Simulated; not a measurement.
# WSe: magnetic states, part 4 of 4

This session on WSe sets out to relax the cell, then find which magnetic order is lowest.

DFT PBEsol, scalar-relativistic, plane waves, PAW for the base; runs at other levels say so in their headings and inputs. The steps go on from the part before. Steps at another level of theory say so in their titles or inputs.

## (11) Magnetic start with U = 4 eV: large parallel starting moments

Input file input.yaml:

```yaml
crystal:
  lattice:
    - [0.0, 2.7923343796, 2.7923343796]
    - [2.7923343796, 0.0, 2.7923343796]
    - [2.7923343796, 2.7923343796, 0.0]
  atoms:
    - { symbol: W, position: [0.0, 0.0, 0.0], spin: 2.5 }
    - { symbol: Se, position: [0.25, 0.25, 0.25] }
basis:
  ecutwfc: 420
kpoints:
  mp_grid: { grid: [14, 14, 14] }
hamiltonian:
  xc: pbesol
  hubbard: { sites: [{ species: W, l: d, u_eff: 4.0 }] }
scf:
  occupations: { method: gaussian, width: 0.05 }
output:
  forces: true
  stress: true
  eigenvalues: true
  populations: true
magnetization:
  spin_polarized: true
```

Command:

```
$ dft run input.yaml --threads 1 --pin off --max-ram 2560MiB --backend cpu --events-out ev --progress --plain --runs-dir out
```

Log:

```text
Warning: RAYON_NUM_THREADS=1 ignored (pool sized by the plan → 1); use --threads N
W: projections on atomic orbitals take those of the free atom [Kr 4d10 4f14] 5s2 5p6 5d4 6s2, of charge +0.00 (hamiltonian.pseudopotentials.projection_atoms); the dataset's partial waves leave at most 6.5e-5 of an orbital's norm unspanned inside its sphere
Se: projections on atomic orbitals take those of the free atom [Ar] 3d10 4s2 4p4, of charge +0.00 (hamiltonian.pseudopotentials.projection_atoms); the dataset's partial waves leave at most 2.3e-6 of an orbital's norm unspanned inside its sphere
Engine: dft, aarch64-unknown-linux-gnu
Pseudopotentials: kind: paw
Pseudopotential: W, paw, valence charge 14, recommended cutoff 420 eV (normal), W.paw
Pseudopotential: Se, paw, valence charge 16, recommended cutoff 420 eV (normal), Se.paw
Functional definition: PBEsol
  exchange = pbesol_x
  correlation = pbesol_c
Crystal: 2 atoms, lattice volume = 43.544 Å³
Basis set: ecut = 420 eV, 869 PW (Γ), exchange–correlation on 54×54×54 points (8 copies of the dense FFT grid, shifted against one another)
Bands: 21, of which v1, the nominal top of the filled ones, is band 15 counted from 1 (14 counted from 0)
Symmetry: 24 space group operations
Space group: F-43m (ITA 216), of the structure as read, at distance tolerance 3.5e-5 Å
Magnetic group: BNS 216.74 (UNI 1576), of the structure as read, at distance tolerance 3.5e-5 Å
k-points: 104 of 2744 (time reversal used)
Non-local potential: W, projectors of the file, l = 0: 3, l = 1: 2, l = 2: 2, l = 3: 1
Non-local potential: Se, projectors of the file, l = 0: 2, l = 1: 2, l = 2: 3, l = 3: 1
PAW form: soft (Blöchl's): semilocal exchange-correlation on the pseudo side does not see the compensation charge
PAW frozen core: W, regenerated for the run's functional, and the local potential with it (the file was generated under x = pbe(κ = 0.804, μ = 0.2195149727645171), c = pbe(β = 0.06672455060314922))
PAW frozen core: Se, regenerated for the run's functional, and the local potential with it (the file was generated under x = pbe(κ = 0.804, μ = 0.2195149727645171), c = pbe(β = 0.06672455060314922))
PAW one-centre angular grid: W, 590 points (default); XC on 64 Gauss nodes
PAW one-centre angular grid: Se, 590 points (default); XC on 64 Gauss nodes
Initial density: superposition of atomic densities (chi_scale 0.1, normalization cell)
Starting moments: Σ|m| = 2.5 μB on 1 of 2 sites
Initial wavefunctions: pseudopotential atomic-orbital guess
Functional: x = pbesol(κ = 0.804, μ = 0.12345679012345678), c = pbesol(β = 0.046)
iter 1 solved again at ethr=1.07e-3 eV; its pass at ethr=3.10e-3 eV (dr2=3.20e-1 eV) is discarded
SCF iter   1: F=—  HF=-15673.746077 eV  |F-HF|=—  |Δ(HF+E_count)|=         —  Δρ=4.29e-2 (↑3.99e-2 ↓4.29e-2)  dr2=3.23e-1  dr2_m=5.94e-1  M=2.520 μB ∫|m|=2.668 μB  β_m=0.30  ethr=1.07e-3  ⟨swp⟩=1.0  Hψ=26530  notcnv=0
preconditioner: auto → Kerker (q_TF=auto, 2.564 Å⁻¹)  [metal: Δε(μ)=0.020 eV  Ē_g=10.241 eV  σ=0.050 eV  W_gap=0.22  n_scr=14 (ndim 8)  ℏωp=19.5 eV  f_vac=0.000  D(μ)=1.32/eV (n_scr^D=14)]
spin=Collinear: Kerker preconditioning applied to the charge; magnetization (m = ρ↑ − ρ↓) channel mixes plain (no charge-response kernel on spin).
SCF iter   2: F=—  HF=-15674.084619 eV  |F-HF|=—  |Δ(HF+E_count)|=   3.39e-1  Δρ=3.14e-2 (↑2.90e-2 ↓3.14e-2)  dr2=2.12e-1  dr2_m=3.10e-1  M=2.541 μB ∫|m|=2.709 μB  β_m=0.30  ethr=1.07e-3  ⟨swp⟩=2.0  Hψ=5530  notcnv=0
SCF iter   3: F=—  HF=-15674.233002 eV  |F-HF|=—  |Δ(HF+E_count)|=   1.48e-1  Δρ=2.08e-2 (↑2.08e-2 ↓2.04e-2)  dr2=8.89e-3  dr2_m=1.68e-1  M=2.530 μB ∫|m|=2.713 μB  β_m=0.30  ethr=7.06e-4  ⟨swp⟩=2.0  Hψ=6700  notcnv=0  defer=121
SCF iter   4: F=—  HF=-15674.350170 eV  |F-HF|=—  |Δ(HF+E_count)|=   1.17e-1  Δρ=1.53e-2 (↑1.53e-2 ↓1.48e-2)  dr2=6.06e-3  dr2_m=8.95e-2  M=2.543 μB ∫|m|=2.737 μB  β_m=1.00  ethr=2.96e-5  ⟨swp⟩=2.0  Hψ=7425  notcnv=0  defer=180
SCF iter   5: F=—  HF=-15674.455464 eV  |F-HF|=—  |Δ(HF+E_count)|=   1.05e-1  Δρ=2.38e-3 (↑1.82e-3 ↓2.38e-3)  dr2=1.97e-3  dr2_m=1.31e-3  M=2.596 μB ∫|m|=2.819 μB  β_m=1.00  ethr=2.02e-5  ⟨swp⟩=2.1  Hψ=8492  notcnv=0  defer=182
SCF iter   6: F=—  HF=-15674.478574 eV  |F-HF|=—  |Δ(HF+E_count)|=   2.31e-2  Δρ=9.27e-4 (↑7.29e-4 ↓9.27e-4)  dr2=3.87e-4  dr2_m=1.49e-4  M=2.614 μB ∫|m|=2.846 μB  β_m=1.00  ethr=6.57e-6  ⟨swp⟩=2.0  Hψ=8450  notcnv=0  defer=209
SCF iter   7: F=—  HF=-15674.491670 eV  |F-HF|=—  |Δ(HF+E_count)|=   1.31e-2  Δρ=5.96e-4 (↑5.96e-4 ↓4.52e-4)  dr2=6.78e-4  dr2_m=2.81e-5  M=2.617 μB ∫|m|=2.851 μB  β_m=1.00  ethr=1.29e-6  ⟨swp⟩=2.0  Hψ=7215  notcnv=0  defer=209
SCF iter   8: F=—  HF=-15674.498597 eV  |F-HF|=—  |Δ(HF+E_count)|=   6.93e-3  Δρ=4.86e-4 (↑3.69e-4 ↓4.86e-4)  dr2=5.47e-4  dr2_m=1.18e-5  M=2.615 μB ∫|m|=2.848 μB  β_m=0.30  ethr=1.29e-6  ⟨swp⟩=2.0  Hψ=6849  notcnv=0  defer=209
Mixer restart at iter 8: flushing history
spin-set hold released at iteration 8 (site moments contracting): the magnetisation degrees of freedom join the quasi-Newton model from the next iteration; the mixer history was flushed
SCF iter   9: F=—  HF=-15674.502547 eV  |F-HF|=—  |Δ(HF+E_count)|=   3.95e-3  Δρ=5.61e-4 (↑2.75e-4 ↓5.61e-4)  dr2=3.96e-4  dr2_m=3.32e-5  M=2.610 μB ∫|m|=2.843 μB  β_m=0.65  ethr=1.29e-6  ⟨swp⟩=2.0  Hψ=5692  notcnv=0  defer=209
SCF iter  10: F=—  HF=-15674.508434 eV  |F-HF|=—  |Δ(HF+E_count)|=   5.89e-3  Δρ=7.50e-4 (↑7.50e-4 ↓7.28e-4)  dr2=6.97e-5  dr2_m=2.06e-4  M=2.576 μB ∫|m|=2.806 μB  β_m=0.82  ethr=1.29e-6  ⟨swp⟩=2.0  Hψ=5793  notcnv=0  defer=209
SCF iter  11: F=—  HF=-15674.509100 eV  |F-HF|=—  |Δ(HF+E_count)|=   6.66e-4  Δρ=6.96e-4 (↑6.96e-4 ↓5.49e-4)  dr2=5.12e-5  dr2_m=1.47e-4  M=2.557 μB ∫|m|=2.785 μB  β_m=0.91  ethr=2.32e-7  ⟨swp⟩=2.6  Hψ=7515  notcnv=0  defer=209
SCF iter  12: F=—  HF=-15674.510044 eV  |F-HF|=—  |Δ(HF+E_count)|=   9.44e-4  Δρ=1.97e-4 (↑1.40e-4 ↓1.97e-4)  dr2=1.72e-5  dr2_m=8.07e-6  M=2.520 μB ∫|m|=2.741 μB  β_m=0.92  ethr=1.71e-7  ⟨swp⟩=2.5  Hψ=7558  notcnv=0  defer=209
SCF iter  13: F=—  HF=-15674.510069 eV  |F-HF|=—  |Δ(HF+E_count)|=   2.53e-5  Δρ=5.84e-5 (↑3.95e-5 ↓5.84e-5)  dr2=1.71e-6  dr2_m=5.72e-7  M=2.514 μB ∫|m|=2.731 μB  β_m=0.96  ethr=5.73e-8  ⟨swp⟩=2.0  Hψ=7386  notcnv=0  defer=209
SCF iter  14: F=—  HF=-15674.510070 eV  |F-HF|=—  |Δ(HF+E_count)|=   1.15e-6  Δρ=4.69e-5 (↑4.69e-5 ↓2.63e-5)  dr2=5.76e-7  dr2_m=4.88e-7  M=2.514 μB ∫|m|=2.732 μB  β_m=0.98  ethr=5.69e-9  ⟨swp⟩=2.1  Hψ=6983  notcnv=0  defer=209
SCF iter  15: F=-15674.510072 eV  HF=-15674.510072 eV  |F-HF|=7.76e-9  |Δ(HF+E_count)|=   1.92e-6  Δρ=5.55e-6 (↑5.55e-6 ↓5.22e-6)  dr2=8.83e-8  dr2_m=9.68e-10  M=2.513 μB ∫|m|=2.730 μB  ethr=3.33e-10  ⟨swp⟩=5.9  Hψ=19203  notcnv=0
SCF 1 converged in 15 iterations: F = -15674.510072 eV  dr2 = 8.83e-8
Symmetry: 6 space group operations
k-points: 288 of 2744 (time reversal used)
Initial density: read from a saved state, or passed on in memory by an earlier SCF of this step, an earlier step, the calling program or the single point that the run made first
Starting moments: Σ|m| = 2.5 μB on 1 of 2 sites; this step starts from the density that it was given
SCF iter   1: F=—  HF=-15673.549343 eV  |F-HF|=—  |Δ(HF+E_count)|=         —  Δρ=2.11e-2 (↑2.11e-2 ↓2.05e-2)  dr2=1.84e-2  dr2_m=1.69e-1  M=2.392 μB ∫|m|=2.714 μB  ethr=3.33e-6  ⟨swp⟩=1.1  Hψ=89854  notcnv=0
preconditioner: auto → Kerker (q_TF=auto, 2.564 Å⁻¹)  [metal: Δε(μ)=0.008 eV  Ē_g=10.618 eV  σ=0.050 eV  W_gap=0.09  n_scr=14 (ndim 8)  ℏωp=19.5 eV  f_vac=0.016  D(μ)=0.82/eV (n_scr^D=0)]
spin=Collinear: Kerker preconditioning applied to the charge; magnetization (m = ρ↑ − ρ↓) channel mixes plain (no charge-response kernel on spin).
SCF iter   2: F=—  HF=-15674.473375 eV  |F-HF|=—  |Δ(HF+E_count)|=         —  Δρ=2.05e-3 (↑2.05e-3 ↓9.61e-4)  dr2=1.61e-3  dr2_m=6.80e-4  M=2.352 μB ∫|m|=2.555 μB  ethr=3.33e-6  ⟨swp⟩=1.0  Hψ=66900  notcnv=0
SCF iter   3: F=—  HF=-15674.509994 eV  |F-HF|=—  |Δ(HF+E_count)|=   3.66e-2  Δρ=2.87e-4 (↑2.87e-4 ↓1.57e-4)  dr2=3.10e-5  dr2_m=1.62e-5  M=2.519 μB ∫|m|=2.738 μB  ethr=3.33e-6  ⟨swp⟩=1.0  Hψ=33119  notcnv=0
SCF iter   4: F=—  HF=-15674.510072 eV  |F-HF|=—  |Δ(HF+E_count)|=   7.78e-5  Δρ=1.77e-5 (↑1.77e-5 ↓1.23e-5)  dr2=3.88e-7  dr2_m=3.43e-8  M=2.513 μB ∫|m|=2.730 μB  ethr=1.03e-7  ⟨swp⟩=1.0  Hψ=31176  notcnv=0
SCF iter   5: F=-15674.510072 eV  HF=-15674.510072 eV  |F-HF|=5.91e-9  |Δ(HF+E_count)|=   2.19e-8  Δρ=1.96e-6 (↑1.96e-6 ↓1.68e-6)  dr2=6.90e-9  dr2_m=2.77e-10  M=2.513 μB ∫|m|=2.730 μB  ethr=3.33e-10  ⟨swp⟩=1.0  Hψ=29744  notcnv=0
SCF iter   6: F=-15674.510072 eV  HF=-15674.510072 eV  |F-HF|=5.82e-9  |Δ(HF+E_count)|=  9.46e-11  Δρ=1.95e-6 (↑1.95e-6 ↓1.67e-6)  dr2=6.86e-9  dr2_m=2.83e-10  M=2.513 μB ∫|m|=2.730 μB  ethr=2.30e-11  ⟨swp⟩=1.0  Hψ=38299  notcnv=0
SCF 2 converged in 6 iterations: F = -15674.510072 eV  dr2 = 6.86e-9
an SCF from another whole filling of 1 corrected shell (3 electrons), with 18 of the crystal's symmetry operations given up (288 k-points in place of 104), reached no lower state that the run goes on to. This is no proof of a minimum. Whole fillings of corrected shells: 1 of 1 tried, 0 with no close
the search or the solves at the SCF's close seem to have found levels that the self-consistency loop had missed (the run counts 1). By its estimate they hold under 1e-12 electrons; where the run keeps them, the occupations were computed again with them
SCF converged after 15 iterations
Magnetization: 2.5129 μB (16.2565 up, 13.7435 down)
Absolute magnetization: 2.7166 μB (∫|ρ↑−ρ↓|, with the PAW one-centre terms)
Spin contamination: 0.0558 ħ² per cell (⟨S²⟩ above its minimum at these occupations)
Per-site moments (μB) at R_I (Å): [(1.5915230519778008, 0.9975209097951323), (-0.07296950921469388, 0.9975209097951323)]
Free energy (F): -15674.510072 eV
Harris-Foulkes:  -15674.510072 eV  (|F-HF|=7.76e-9)
Internal energy: -15674.508832 eV  (E = F + TS)
E sigma→0 (E₀):  -15674.509452 eV
Entropy (-TS):   -0.001240 eV (-0.620 meV/atom)
Fermi energy:    13.836500 eV
--- Per-component energies (eV) ---
  E_band       = -540.557024
  E_kinetic    = 575.179888
  E_local      = -3441.458368  (includes V_loc(G=0)·N_el)
  E_nonlocal   = -584.578660
  E_hartree    = 1581.671005
  E_xc         = -368.578575
  E_vxc        = -336.907521  (∫ρ·V_xc dr)
  E_hubbard    = 3.388070  (on-site DFT+U / exact-exchange correction)
  E_vhub       = -3.466977  (the Hubbard potential's part of the band-sum identity)
  E_paw        = -10306.481352  (= ΣΔE_a)
  E_vpaw       = 87.326664  (= ΣTr[D̂ρ^β])
  E_aug_tail   = -0.000658  (compensation charges beyond the density's cutoff)
  E_ewald      = -3134.880424
  E_core_change = 1.230243  (= ΣΔE_core)
  E_smearing   = -0.001240  (= −TS)
  E_closure    = 0.000000  (closes the sum)
  Σ components = -15674.510072   (vs F -15674.510072, Δ=0.00e0)
--- Forces (eV/Å), atoms counted from 1 ---
  atom   1  W     -0.00000000     0.00000000     0.00000000
  atom   2  Se    -0.00000000     0.00000000     0.00000000
  max |Σ_I F_I| component: 1.57e-16 eV/Å
--- Stress (GPa, compression-positive) ---
       12.058782       0.000000       0.000000
       -0.000000      12.058782      -0.000000
        0.000000      -0.000000      12.058782
  P = ⅓ Tr σ = 12.0588 GPa (120.588 kbar)
--- Band table (eV; the first three rows and the last of 208) ---
  k-point 0 ↑: bands = ["-61.0876", "-35.8054", "-35.8054", "-35.8054", "-35.7867", "-35.7867", "-25.5823", "-25.5823", "-25.5823", "-2.4870", "7.1078", "7.1078", "7.1078", "10.1190", "10.1190", "13.3371", "17.3449", "17.3449", "17.3449", "20.0760", "20.0760"]
  k-point 1 ↑: bands = ["-61.0875", "-35.8053", "-35.8053", "-35.8052", "-35.7866", "-35.7866", "-25.5853", "-25.5827", "-25.5827", "-2.4479", "7.0268", "7.1320", "7.1320", "10.1050", "10.1050", "13.5391", "17.0627", "17.3101", "17.3101", "19.7675", "20.1087"]
  k-point 2 ↑: bands = ["-61.0875", "-35.8052", "-35.8052", "-35.8046", "-35.7866", "-35.7866", "-25.5939", "-25.5841", "-25.5841", "-2.3375", "6.8316", "7.1946", "7.1946", "10.0858", "10.0858", "14.0567", "16.2905", "17.1375", "17.1375", "19.2300", "20.2675"]
  k-point 103 ↓: bands = ["-60.1560", "-35.8214", "-35.8214", "-35.8190", "-35.8085", "-35.8082", "-24.3812", "-24.3571", "-24.3491", "-1.1881", "7.3829", "8.0148", "9.0271", "12.1021", "13.9428", "15.4891", "15.8241", "17.3621", "20.8591", "21.1126", "21.7525"]
Occupation matrices written to <dir>
--- Löwdin populations: 2 sites ---
  site symbol       q [e]    m [muB]
     0      W     13.6894     2.6056
     1     Se     16.0546    -0.1684
  spilling = 0.008531 (of n_electrons = 30.000000)
```

Wall time 4 min (1 thread of Arm Neoverse V1, shared host); peak memory 1.5 GiB.

Read-out: -7837.2547 eV/atom at zero smearing, pressure 12.06 GPa and no gap on the mesh. Site moments in spheres: W +1.59, Se -0.07 μB; cell moment 2.51 μB. The log warns that the count of filled bands differs between k-points.

## (12) Which state is lowest with U = 4 eV

All runs keep the base geometry. Energies are extrapolated to zero smearing. The moments by site are integrated in spheres around the atoms, sized by the neighbour distance.

```tsv
start	ends	energy above the lowest (meV/atom)	site moments (μB)	gap on the mesh (eV)	pressure (GPa)	CPU time
large parallel starting moments	ferromagnetic	0.00	W +1.59, Se -0.07	metal	12.1	4 min
no spin	non-magnetic (imposed)	288	none	metal	3.8	15 s
```

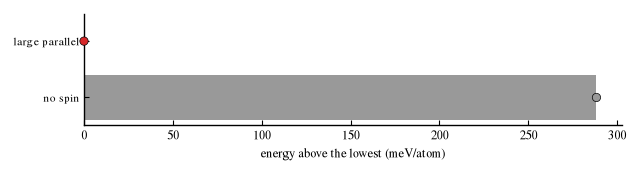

Energy of the state reached from each start; grey ends non-magnetic, red ferromagnetic, blue antiferromagnetic, green ferrimagnetic.

## (13) Summary of results

This closing draws on all 4 parts. Changes of volume or cell count from the first structure of part 1.

| quantity | value |
| --- | --- |
| relaxed cell (conventional) | a = 5.585 Å, b = 5.585 Å, c = 5.585 Å, α = 90.00°, β = 90.00°, γ = 90.00° |
| space group (0.01 Å) | F-43m (No. 216) |
| volume | 21.77 Å³/atom |
| formation energy (elements from runs with the same settings, not shown) | +1.04 eV/atom |
| magnetic state | non-magnetic from all starts in the table |
| large parallel starting moments with U = 2 eV | pressure 3.5 GPa, no gap on the mesh, moments W +0.89 μB |
| lowest state with U = 4 eV | ferromagnetic; moments W +1.59, Se -0.07 μB; metal |

What this shows: The cell grew by 13.3 % in volume on relaxing. All starts in the table end without moments: as far as tried, the cell is non-magnetic at this level. The lowest state with U = 4 eV is ferromagnetic, with site moments W +1.59, Se -0.07 μB; the best non-magnetic state lies 288 meV/atom higher. The states are those that the runs reached from these starts; a lower one can exist. Other magnetic orders or occupations could lie lower; they were not searched in full. Spin-orbit coupling is left out for W.
